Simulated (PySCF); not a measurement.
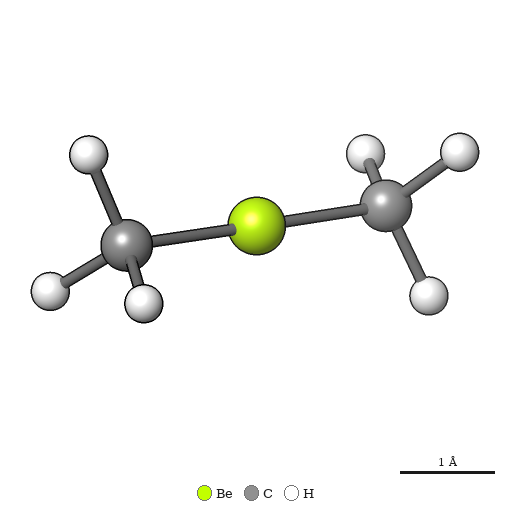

Rendered structure (ball-and-stick style).

Computed geometry: PBE0-D3(BJ)/def2-SVP optimisation. No frequency run is at hand to confirm it as a minimum.

Question: Which formula does it have?

Answer: C₂H₆Be, 9 atoms: 2 carbon, 6 hydrogen and 1 beryllium.

Question: Write the SMILES.

Answer: [CH3][Be][CH3]

Question: Count the bonded pairs by element.

Answer: 6 C–H, 2 C–Be.

Time and hardware: the PBE0-D3(BJ)/def2-SVP geometry optimisation behind this (9 atoms in its input) needed 6.6 s on one thread (processor not recorded).
